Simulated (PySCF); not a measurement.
```yaml
atoms:
  - { symbol: C, position_ang: [2.6570, -0.3475, -0.0078] }
  - { symbol: O, position_ang: [1.4423, -0.5678, 0.6777] }
  - { symbol: C, position_ang: [0.3855, 0.1725, 0.1854] }
  - { symbol: C, position_ang: [0.2681, 1.6485, 0.3870] }
  - { symbol: C, position_ang: [-0.8859, 1.9915, -0.1792] }
  - { symbol: C, position_ang: [-1.4579, 0.7321, -0.7238] }
  - { symbol: C, position_ang: [-0.3231, -0.1936, -1.1240] }
  - { symbol: C, position_ang: [-1.0088, -0.4364, 0.1409] }
  - { symbol: C, position_ang: [-1.6711, -1.5846, 0.8079] }
  - { symbol: H, position_ang: [3.3992, -0.9791, 0.4763] }
  - { symbol: H, position_ang: [2.9691, 0.6998, 0.0585] }
  - { symbol: H, position_ang: [2.5712, -0.6236, -1.0644] }
  - { symbol: H, position_ang: [0.9898, 2.2441, 0.9091] }
  - { symbol: H, position_ang: [-1.3528, 2.9539, -0.2498] }
  - { symbol: H, position_ang: [-2.4041, 0.7050, -1.2414] }
  - { symbol: H, position_ang: [-0.0863, -0.7743, -1.9907] }
  - { symbol: H, position_ang: [-0.9270, -2.3446, 1.0394] }
  - { symbol: H, position_ang: [-2.4285, -2.0179, 0.1551] }
  - { symbol: H, position_ang: [-2.1466, -1.2689, 1.7362] }
```

Geometry: GFN2-xTB.

The calculation used PBE0/pcSseg-1, SCF density, gas phase, non-relativistic (PySCF 2.14.0).

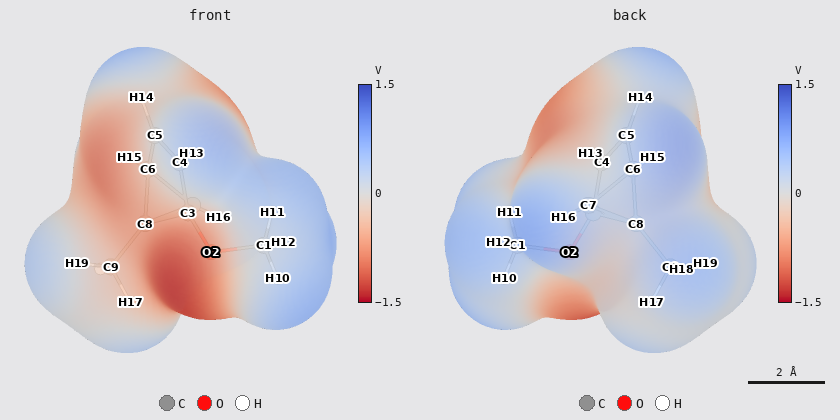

C8H10O. The electrostatic potential painted on the density surface at 0.001 e/bohr³, seen from the front and from behind; red is negative and blue positive.

**Where is the surface potential most negative and most positive?**

The most negative region (about −1.3 V) lies over O2, the most positive (about +0.7 V) over H15 and H16. O2 is a likely acceptor of a hydrogen bond.

Cost: the PBE0/pcSseg-1 NMR shielding run behind this (19 atoms in its input) needed 40 s on one thread of Arm Neoverse V2, with a peak memory of 0.91 GiB. The host was shared with other jobs, which can slow a run.
